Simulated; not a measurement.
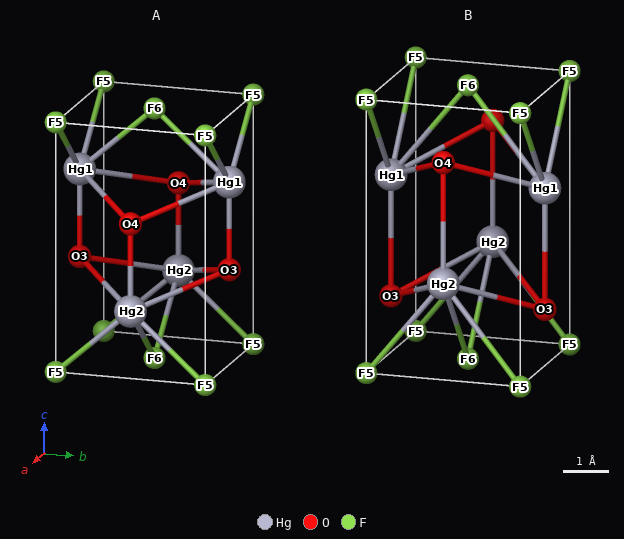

Two geometries of a crystal of HgOF (built on the matlockite type) (coarse preliminary run), drawn at one scale. One is the start of a relaxation, the other its converged end. A ball-and-stick model of the cell of the calculation, seen slightly off an axis.

These are results of DFT r2SCAN, scalar-relativistic, plane waves, PAW, not measurements. Set-up: plane-wave cutoff 500 eV; k-point mesh 6 × 6 × 4; occupations gaussian; smearing width 0.1 eV; no spin polarisation; cell and atoms relaxed; force threshold 0.04 eV/Å; at most 70 steps.

Which of the two is the end point?

Answer. Structure A is the relaxed one. Case: matlockite type (P4/nmm, No. 129). The energy falls by 1073 meV per atom in 8 accepted moves (9 points after the start). Largest force component: 2.5 eV/Å at the start, 0.0033 eV/Å at the end. The pressure goes from −9.47 to 0.03 GPa. The SCF was repeated once at an unchanged geometry on a basis and grid sized afresh for the cell, which shifted the energy by 1.8 meV per atom at most. The largest moves relative to the cell, 1.03 Å, are those of O3 and O4. O4 goes along −c. By element the largest moves are O 1.03 Å, Hg 0.49 Å. F stays in place. Cell: a = b 3.661 → 3.558 Å (−2.8 %), c 6.443 → 5.878 Å (−8.8 %). Volume −13.8 %. Among the contacts that change: Hg1–O3 2.854 → 2.062 Å, Hg1–F5 2.912 → 2.379 Å, Hg1–O4 2.754 → 2.600 Å. The space group stays P4/nmm (No. 129).

Timing: the r2SCAN cell relaxation behind this (6 atoms in its input) took 2.4 min (wall time) on one thread of Arm Neoverse V2, with a peak memory of 0.55 GiB. The command was `dft run input.yaml --threads 1 --pin off --max-ram 2560MiB --backend cpu --events-out ev --progress --plain --runs-dir out`. The host was shared with other jobs. The program was a development build.
